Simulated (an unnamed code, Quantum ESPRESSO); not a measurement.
# Evanescent states of BeS, zinc blende type, lattice constant set to 5.065 Å, part 4 of 4

How good a tunnel barrier is BeS, zinc blende type, lattice constant set to 5.065 Å?

Quantum ESPRESSO 7.5; plane-wave DFT, PBE, SG15 norm-conserving pseudopotentials; cross-check by the unnamed code with PAW datasets.

So far. Step 2 (Self-consistent run): The run needed 9 iterations to bring the estimated error under 1e-09 Ry.

The structure was built from a prototype and need not be the compound's stable phase.

### Step 6. The same in the unnamed code

As a check, the same structure is run in the unnamed code.

Level of this step: plane-wave DFT, PBE, unnamed-code PAW (unnamed code).

File input.yaml:

```yaml
crystal:
  lattice:
    - [3.5814958467, 0.0, 0.0]
    - [0.0, 3.5814958467, 0.0]
    - [0.0, 0.0, 5.065]
  atoms:
    - { symbol: Be, position: [0.0, 0.0, 0.0] }
    - { symbol: S, position: [0.5, 0.0, 0.25] }
    - { symbol: Be, position: [0.5, 0.5, 0.5] }
    - { symbol: S, position: [0.0, 0.5, 0.75] }
kpoints:
  mp_grid: { grid: [8, 8, 6] }
hamiltonian:
  xc: pbe
scf:
  occupations: { method: fixed }
  convergence: { dr2_threshold: 1.0e-09 }
output:
  transmission:
    leads: [[0, 0]]
    kpoints: [[0, 0], [0.5, 0], [0.5, 0.5], [0.25, 0]]
    e_range: [-1.92, 4.48]
    de: 0.16
```

Run with:

```sh
> dft run input.yaml --threads 2 --pin off --max-ram 4096MiB --backend cpu --events-out ev --progress --plain --runs-dir out
```

Numbers of over 12 decimals in the logs are rounded to 6 here.

The program printed:

```text
Engine: dft, aarch64-unknown-linux-gnu
Pseudopotentials: kind: paw
Pseudopotential: Be, paw, valence charge 2, recommended cutoff 420 eV (normal), Be.paw
Pseudopotential: S, paw, valence charge 6, recommended cutoff 420 eV (normal), S.paw
Functional definition: PBE
  parameter kappa = 0.804
  parameter beta = 0.066725
  exchange = pbe_x(kappa = kappa, mu = beta*pi^2/3)
  correlation = pbe_c(beta = beta)
Crystal: 4 atoms, lattice volume = 64.969 Å³
Basis set: ecut = 420 eV, 1245 PW (Γ)
Bands: 12, of which v1, the nominal top of the filled ones, is band 8 counted from 1 (7 counted from 0)
Symmetry: 16 space group operations
Space group: F-43m (ITA 216), of the structure as read, at distance tolerance 4.0e-5 Å
k-points: 60 of 384 (time reversal used)
Non-local potential: Be, projectors of the file, l = 0: 2, l = 1: 2, l = 2: 1
Non-local potential: S, projectors of the file, l = 0: 2, l = 1: 2, l = 2: 2
PAW form: soft (Blöchl's): semilocal exchange-correlation on the pseudo side does not see the compensation charge
PAW one-centre angular grid: Be, 110 points (default); XC on 64 Gauss nodes
PAW one-centre angular grid: S, 110 points (default); XC on 64 Gauss nodes
Initial density: superposition of atomic densities (neutral atoms: chi_scale 0, normalization atom), corrected by the library's trained network
Initial wavefunctions: pseudopotential atomic-orbital guess
Functional: x = pbe(κ = 0.804, μ = 0.219515), c = pbe(β = 0.066725)
SCF iter   1: F=—  HF=-1993.726908 eV  |F-HF|=—  |Δ(HF+E_count)|=         —  Δρ=4.84e-4  dr2=7.68e-5  ethr=1.77e-3  ⟨swp⟩=5.1  Hψ=4216  notcnv=0  defer=78
preconditioner: auto → none  [insulator: Δε(μ)=3.362 eV  Ē_g=10.654 eV  n_scr=14 (ndim 8)  ℏωp=18.4 eV  f_vac=0.000  ε∞_Penn≈4.0]
SCF iter   2: F=—  HF=-1993.727063 eV  |F-HF|=—  |Δ(HF+E_count)|=   1.56e-4  Δρ=3.47e-4  dr2=5.00e-5  ethr=4.80e-7  ⟨swp⟩=3.0  Hψ=2063  notcnv=0  defer=120
SCF iter   3: F=—  HF=-1993.727184 eV  |F-HF|=—  |Δ(HF+E_count)|=   1.21e-4  Δρ=1.22e-4  dr2=9.85e-6  ethr=3.12e-7  ⟨swp⟩=2.0  Hψ=1265  notcnv=0  defer=103
SCF iter   4: F=—  HF=-1993.727196 eV  |F-HF|=—  |Δ(HF+E_count)|=   1.24e-5  Δρ=2.86e-5  dr2=3.89e-7  ethr=6.15e-8  ⟨swp⟩=2.0  Hψ=1154  notcnv=0
SCF iter   5: F=—  HF=-1993.727198 eV  |F-HF|=—  |Δ(HF+E_count)|=   1.39e-6  Δρ=1.64e-5  dr2=1.63e-7  ethr=2.43e-9  ⟨swp⟩=2.0  Hψ=1200  notcnv=0
SCF iter   6: F=—  HF=-1993.727198 eV  |F-HF|=—  |Δ(HF+E_count)|=   1.96e-8  Δρ=4.68e-6  dr2=1.44e-8  ethr=1.02e-9  ⟨swp⟩=2.5  Hψ=1046  notcnv=0
SCF iter   7: F=-1993.727198 eV  HF=-1993.727198 eV  |F-HF|=3.67e-10  |Δ(HF+E_count)|=   3.54e-9  Δρ=1.02e-6  dr2=6.53e-10  ethr=6.25e-12  ⟨swp⟩=3.0  Hψ=3450  notcnv=0
SCF 1 converged in 7 iterations: F = -1993.727198 eV  dr2 = 6.53e-10
  greatest PAW one-centre occupation: 0.845 electrons in one spin orbital (limit 2), on the S atom at site 3 (counted from 0), in its partial waves of l = 0
transmission: 7 of 28 steps passed
transmission: 14 of 28 steps passed
transmission: 21 of 28 steps passed
transmission: 28 of 28 steps passed
SCF converged after 7 iterations
Free energy (F): -1993.727198 eV
Harris-Foulkes:  -1993.727198 eV  (|F-HF|=3.67e-10)
Internal energy: -1993.727198 eV  (E = F + TS)
E sigma→0 (E₀):  -1993.727198 eV
Fermi energy:    3.939605 eV
--- Per-component energies (eV) ---
  E_band       = -12.665600
  E_kinetic    = 249.058001
  E_local      = -260.283724  (includes V_loc(G=0)·N_el)
  E_nonlocal   = 64.641766
  E_hartree    = 80.162743
  E_xc         = -231.754691
  E_vxc        = -213.900151  (∫ρ·V_xc dr)
  E_paw        = -1319.449067  (= ΣΔE_a)
  E_vpaw       = -12.506849  (= ΣTr[D̂ρ^β])
  E_aug_tail   = 0.000002  (compensation charges beyond the density's cutoff)
  E_ewald      = -576.102228
  E_smearing   = -0.000000  (= −TS)
  E_closure    = 0.000000  (closes the sum)
  Σ components = -1993.727198   (vs F -1993.727198, Δ=0.00e0)
--- Band table (eV; the first three rows and the last of 60) ---
  k-point 0: bands = [... 4 lower, 1.7154, 3.9396, 3.9396, 3.9396, 7.3009, 8.7781, 8.9029, 9.6107]
  k-point 1: bands = [... 4 lower, 1.8208, 3.4861, 3.7101, 3.7101, 7.4767, 9.0570, 9.1051, 9.6386]
  k-point 2: bands = [... 4 lower, 2.1280, 2.5090, 3.1824, 3.1824, 7.9225, 8.9318, 9.5443, 10.3147]
  k-point 59: bands = [... 4 lower, 0.7047, 0.7047, 1.1652, 1.1652, 10.2784, 10.2784, 11.8601, 11.8601]
--- Transmission ---
  basis      : 109 plane waves across, 7 finite elements along
  points     : 4, as listed
  energies   : 41 from -1.920000 to 4.480000 eV about the Fermi level, 0.160000 eV apart; the leads are filled to 1.680669 eV, and channels, transmission and decay are at 1.760000 eV
  crystal 0  : S2Be2, at the sites [0, 0], period 5.0650 Å: whole cells are its period
    offset         : up to 0.0000 Å between an atom of the period and one for which it stands
    channels       : 0.000000e0 a spin
    conductance    : none, the energies end too early or step too widely for 300 K: set another output.transmission.e_range or a lower de, or, where they end at an eighth of basis.ecutwfc, a higher one
    slowest decay  : 0.2948 /Å at (0.0000, 0.0000)
```

Run time: 12 s. Hardware: 2 threads of Arm Neoverse V1, shared host; peak memory 0.36 GiB.

Numbers from this step:

```
free energy                                      : -1993.7272 eV
gap by band count                                : 3.361 eV
symmetry operations                              : 16
slowest decay at the grid energy nearest mid-gap : 0.2948 Å⁻¹
peak of the smallest κ at the zone centre        : 0.3039 Å⁻¹
energy of the peak at the zone centre            : 2.4 eV
peak of the smallest κ at (1/4, 0)               : 0.3790 Å⁻¹
valence top, on the run's zero                   : 3.940 eV
```

K across = (0, 0) in the cell's reciprocal vectors; values within 0.0025 1/Å of each other count once, columns are sorted by size at each energy, a dash where no further value was kept. Im kz of the slowest decaying states against energy, zero at the highest filled level of the SCF mesh:

```
energy (eV)  decay 1 (Å⁻¹)  decay 2 (Å⁻¹)  decay 3 (Å⁻¹)
      -1.92          0.945              -              -
      -1.44          0.902              -              -
      -0.96          0.858              -              -
      -0.48          0.812              -              -
       0.00        0.00218          0.765           1.48
       0.48          0.188          0.265          0.714
       0.96          0.248          0.347          0.659
       1.60          0.289          0.402          0.575
       2.08          0.302          0.421          0.500
       2.56          0.303          0.406          0.426
       3.04          0.266          0.293          0.420
       3.52          0.270          0.402          0.724
       4.00          0.231          0.373          0.570
       4.48          0.163          0.329          0.386
```

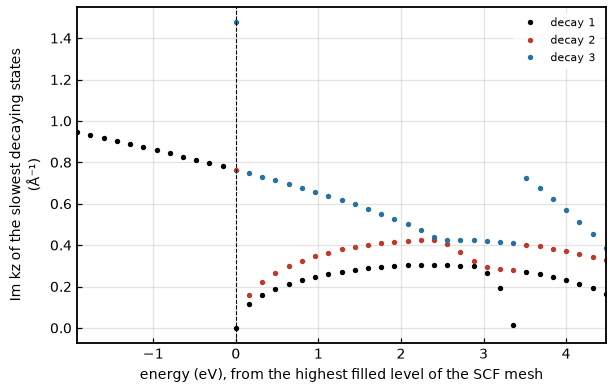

Im kz of the slowest decaying states against energy.

K across = (0, 0) in the cell's reciprocal vectors. Re kz of states that move upwards against energy, zero at the highest filled level of the SCF mesh:

```
energy (eV)  channel 1 (Å⁻¹)  channel 2 (Å⁻¹)  channel 3 (Å⁻¹)
     -1.440           -0.415            0.579            0.579
     -0.960           -0.485           -0.485           -0.320
     -0.480           -0.313           -0.313           -0.213
      0.000                -                -                -
      0.480                -                -                -
      0.960                -                -                -
      1.440                -                -                -
      1.920                -                -                -
      2.560                -                -                -
      3.040                -                -                -
      3.520            0.196                -                -
      4.000            0.420                -                -
```

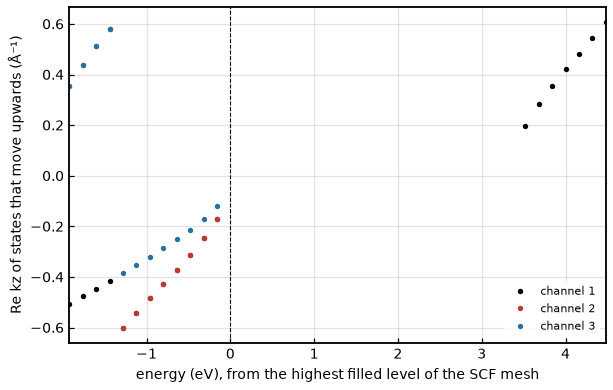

Re kz of states that move upwards against energy.

K across = (1/2, 0) in the cell's reciprocal vectors; values within 0.0025 1/Å of each other count once, columns are sorted by size at each energy, a dash where no further value was kept. Table of Im kz of the slowest decaying states by energy, zero at the highest filled level of the SCF mesh:

```
energy (eV)  decay 1 (Å⁻¹)  decay 2 (Å⁻¹)  decay 3 (Å⁻¹)
     -1.440          0.749           1.47              -
     -0.960          0.265           1.42              -
     -0.480          0.194          0.620           1.37
      0.000          0.274          0.730           1.31
      0.480          0.322          0.771           1.26
      0.960          0.353          0.786           1.20
      1.440          0.371          0.785           1.14
      1.920          0.379          0.773           1.08
      2.560          0.375          0.745          0.997
      3.040          0.359          0.716          0.928
      3.520          0.333          0.679          0.855
      4.000          0.290          0.636          0.775
```

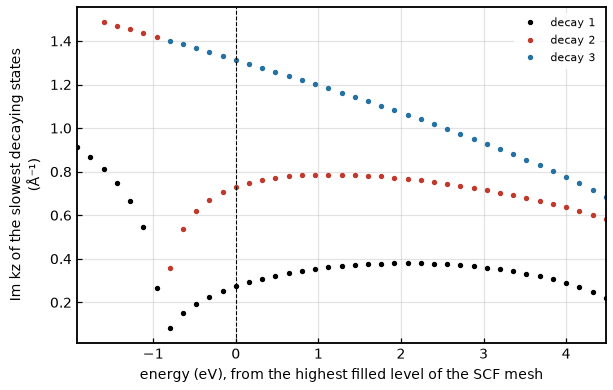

Im kz of the slowest decaying states, plotted against energy.

K across = (1/2, 1/2) in the cell's reciprocal vectors; values within 0.0025 1/Å of each other count once, columns are sorted by size at each energy, a dash where no further value was kept. Im kz of the slowest decaying states against energy, zero at the highest filled level of the SCF mesh:

```
energy (eV)  decay 1 (Å⁻¹)  decay 2 (Å⁻¹)
      -1.92          0.231          0.242
      -1.60          0.314              -
      -1.12          0.368          0.387
      -0.80          0.387          0.419
      -0.48          0.397          0.441
       0.00          0.401          0.462
       0.32          0.397          0.470
       0.64          0.389          0.474
       1.12          0.369          0.472
       1.44          0.351          0.466
       1.92          0.315          0.452
       2.24          0.283          0.438
       2.56          0.244          0.421
       3.04          0.159          0.389
       3.36         0.0101          0.362
       3.68          0.330              -
       4.16          0.267              -
       4.48          0.211              -
```

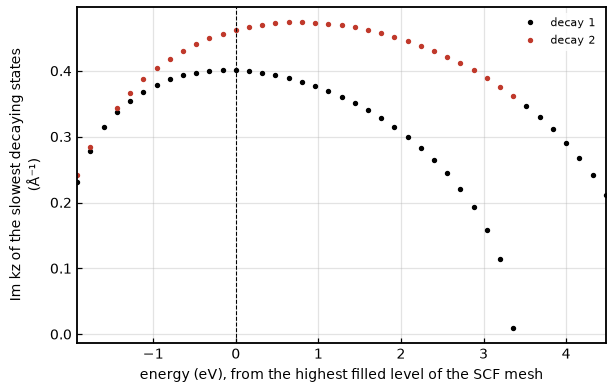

Im kz of the slowest decaying states against energy.

K across = (1/4, 0) in the cell's reciprocal vectors; values within 0.0025 1/Å of each other count once, columns are sorted by size at each energy, a dash where no further value was kept. Table of Im kz of the slowest decaying states by energy, zero at the highest filled level of the SCF mesh:

```
energy (eV)  decay 1 (Å⁻¹)  decay 2 (Å⁻¹)  decay 3 (Å⁻¹)
      -1.92         0.0455          0.196           1.23
      -1.60          0.113           1.19           1.50
      -1.12         0.0951           1.14           1.45
      -0.80           1.10           1.42              -
      -0.48         0.0349           1.07           1.39
       0.00          0.225          0.231           1.01
       0.32          0.277          0.358          0.973
       0.64          0.313          0.436          0.934
       1.12          0.349          0.514          0.874
       1.44          0.364          0.551          0.832
       1.92          0.377          0.592          0.766
       2.24          0.379          0.612          0.719
       2.56          0.377          0.628          0.669
       3.04          0.365          0.585          0.645
       3.36          0.351          0.521          0.653
       3.68          0.331          0.445          0.659
       4.16          0.285          0.289          0.668
       4.48          0.247          0.679           1.10
```

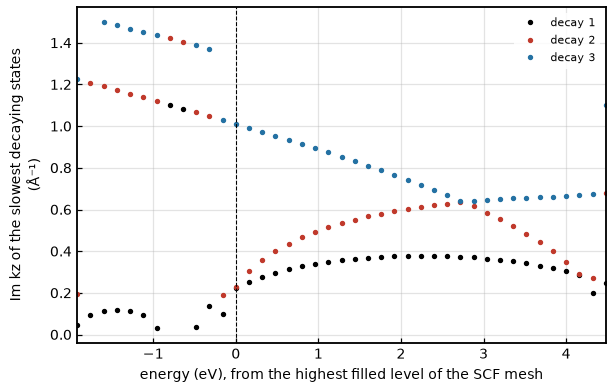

Im kz of the slowest decaying states against energy.

### Step 7. A check by hand

T falls as exp(−2κd). With κ = 0.292 1/Å, 10 Å of barrier pass exp(−2 × 0.292 × 10) = 0.0029 of that channel, interfaces aside.

### Step 8. What came out

```yaml
gap_on_the_scf_mesh: 3.38 eV
smallest_kappa_at_mid_gap_among_the_four_k_points_at_the_zone_centre: 0.292 Å⁻¹
peak_of_the_smallest_kappa_in_the_stop_band_at_the_zone_centre: 0.304 Å⁻¹
energy_of_the_peak_at_the_zone_centre_over_the_highest_filled_level: 2.24 eV
peak_at_the_zone_centre_by_dft: 0.304 Å⁻¹
```

**Reading.** With a gap of 3.38 eV on the mesh, the smallest κ at mid-gap among the four k points, at the zone centre is 0.292 Å⁻¹ (PBE, SG15 norm-conserving). For a barrier with the Fermi level at mid-gap the slowest state found, at the zone centre, loses a factor of ten in probability every 3.9 Å or so. Stop bands away from the zone centre are mostly wider than the gap, so their peaks can lie above the conduction bottom. At the zone centre pwcond's peak is 0.304 and the unnamed code's 0.304 1/Å, 0 % apart. The cell is the a/√2 one, turned by 45°, with two primitive cells, so X along [001] folds onto kz = 0. A semilocal gap is too small, often by a third to a half and by more in narrow-gap crystals, so real barriers decay faster.

[Logs are printed without paths, hosts, clocks, repeated set-up lines and the standing remarks that a program may print on its own settings, such as how far it seeks lower states.]

[Hosts, paths, dates, database ids (printed as entryN), source tags and the programs' standing remarks are cut or masked in the printed files.]

[Maps of the electrostatic potential energy from the unnamed code leave out the sawtooth potential of an applied field or a dipole correction, so their vacuum need not be flat; planar profiles and work functions include it.]
